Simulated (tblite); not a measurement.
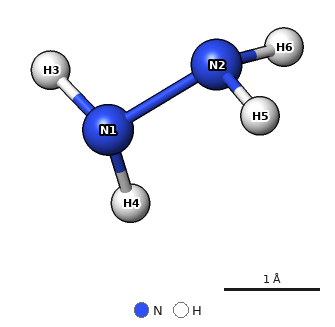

This is the input geometry for a relaxation of N2H4. A ball-and-stick model, seen at a tilt.

These are results of tblite 0.8.0, GFN2-xTB geometry optimisation, gas phase, not measurements.

```xyz
6

N    -0.6906   -0.1398    0.2600
N     0.7028    0.1474    0.2207
H    -1.2416    0.7136    0.3928
H    -1.0436   -0.5673   -0.6071
H     1.2630   -0.7098    0.3670
H     1.0130    0.5579   -0.6549
```

Question: Predict the outcome.

Answer: Over 19 geometry steps the energy falls by 3.33 kJ/mol. The atom that moves furthest after the best rigid fit is H5 (0.054 Å). Largest moves by element: H 0.054 Å, N 0.021 Å. Among the contacts that change: N1–H3 1.024 → 1.016 Å, N1–H4 1.029 → 1.022 Å. Among the angles between lasting bonds that change: N2–N1–H3 111.2° → 107.7°, H3–N1–H4 105.7° → 108.3°.

Final geometry:

```xyz
6

N    -0.6891   -0.1579    0.2493
N     0.6992    0.1639    0.2193
H    -1.2020    0.7014    0.4246
H    -1.0259   -0.5596   -0.6279
H     1.2195   -0.6914    0.3923
H     1.0013    0.5456   -0.6791
```

After the run, drawn alike:

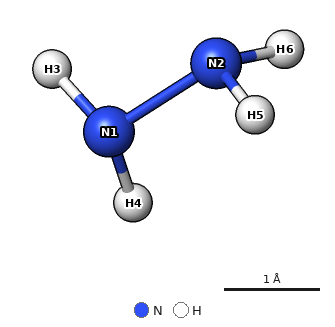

The GFN2-xTB geometry optimisation behind this (6 atoms in its input) needed 0.04 s of wall time on one thread of Arm Neoverse V1, with a peak memory of 0.18 GiB. The host was shared with other jobs, which can slow a run.
